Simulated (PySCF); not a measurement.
MoFOH: frequency calculation

- system: MoFOH, multiplicity 3
- method: UKS-based PBE0, Mo def2-TZVP with ECP28, F def2-TZVP, O def2-TZVP, H def2-TZVP; non-relativistic Hamiltonian with a scalar-relativistic core potential; density fitting (PySCF 2.14.0)

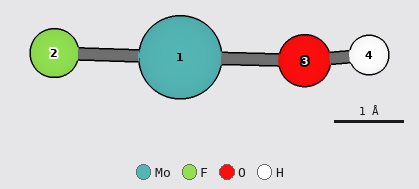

The structure (ball-and-stick view, seen on its broad side; atoms are numbered from 1 in the order of the input). Sticks mark near contacts.

### Results in brief

```json
{"quantity": "outcome", "value": "converged"}
{"quantity": "total energy", "value": "−243.762074 hartree"}
{"quantity": "⟨S²⟩", "value": "2.400"}
{"quantity": "zero-point energy", "value": "0.013195 hartree"}
{"quantity": "dipole moment", "value": "2.99 D"}
{"quantity": "wavenumbers, lowest and highest", "value": "181i and 3970 cm⁻¹"}
{"quantity": "hardware", "value": "4 threads of Arm Neoverse V1, 24 GiB of memory available, shared host"}
{"quantity": "wall time", "value": "2.8 min (CPU time 9.5 min)"}
{"quantity": "peak memory", "value": "1.2 GiB"}
```

### Notes

Checks after the run noted: spin contamination. ⟨S²⟩ is 2.40 against 2.00 for a pure state: the solution is spin-contaminated.

### Input
```python
from pyscf import gto, scf, dft
mol = gto.M(atom='''
Mo     0.005731    -0.000000    -0.022612
F     -0.263577     0.000000     1.810605
O      0.260081     0.000000    -1.836363
H      0.284218     0.000000    -2.790412''',
    basis={'Mo': 'def2-TZVP', 'F': 'def2-TZVP', 'O': 'def2-TZVP', 'H': 'def2-TZVP'},
    ecp={'Mo': 'def2-TZVP'},
    charge=0, spin=2)
mf = dft.UKS(mol, xc='PBE0')
mf.grids.atom_grid = (75, 302)
aux = {'Mo': 'def2-universal-JKFIT', 'F': 'def2-universal-JKFIT', 'O': 'def2-universal-JKFIT', 'H': 'def2-universal-JKFIT'}
mf = mf.density_fit(auxbasis=aux)
mf.conv_tol = 1e-09
mf.diis_space = 10
mf.max_cycle = 60
mf.verbose = 4
mf.kernel()
```

The script is an equivalent of the set-up of the self-consistent field. The run itself was carried out by a driver, which started from the orbitals of the step before it where there was one and computed the further properties.

Launched with:
```bash
OMP_NUM_THREADS=4 python axn.py task.json out
```

### Log
```
init E= -243.762074129906
  alpha nocc = 17  HOMO = -0.211892032881238  LUMO = -0.0451127852884905
  beta  nocc = 15  HOMO = -0.189564723519016  LUMO = -0.0893141234643089
  HOMO = -0.189564723519  LUMO = -0.0893141234643  gap/eV = 2.72796
cycle= 1 E= -243.762074129924  delta_E= -1.84e-11  |g|= 2.47e-06  |ddm|= 9.98e-06
  alpha nocc = 17  HOMO = -0.211892359999955  LUMO = -0.0451136887451122
  beta  nocc = 15  HOMO = -0.189565499361365  LUMO = -0.0893145604201315
  HOMO = -0.189565499361  LUMO = -0.0893145604201  gap/eV = 2.72797
Extra cycle  E= -243.762074129937  delta_E= -1.28e-11  |g|= 4.49e-06  |ddm|= 9.97e-06
converged SCF energy = -243.762074129937  <S^2> = 2.3999637  2S+1 = 3.2557418
```

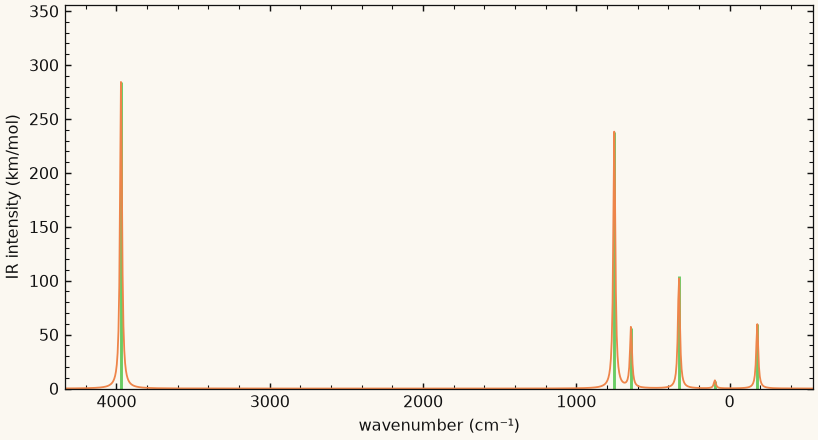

Harmonic infrared spectrum, unscaled: sticks (degenerate modes added up, dark ones marked on the axis) with a Lorentzian envelope of 16 cm⁻¹ full width, scaled to the tallest stick; imaginary modes are drawn at negative wavenumbers. 6 modes from 181i to 3970 cm⁻¹, 1 imaginary beyond 8i (181i cm⁻¹): a first-order saddle point, if the geometry is stationary. The strongest line is at 3970 cm⁻¹ (284 km/mol). All modes, in cm⁻¹ (km/mol): 181i (60), 96 (7.4), 330 (104), 643 (56), 752 (238), 3970 (284).

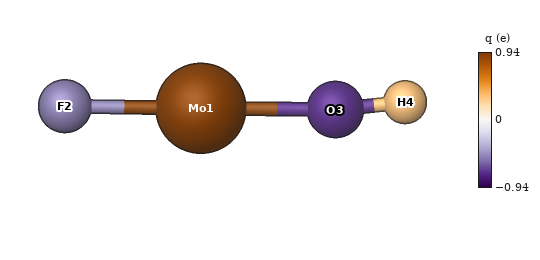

Mulliken charges, as the colour of each atom (ball-and-stick view, seen on its broad side; atoms are numbered from 1 in the order of the input). By element: Mo +0.89, F −0.50, O −0.73 and H +0.34 e.
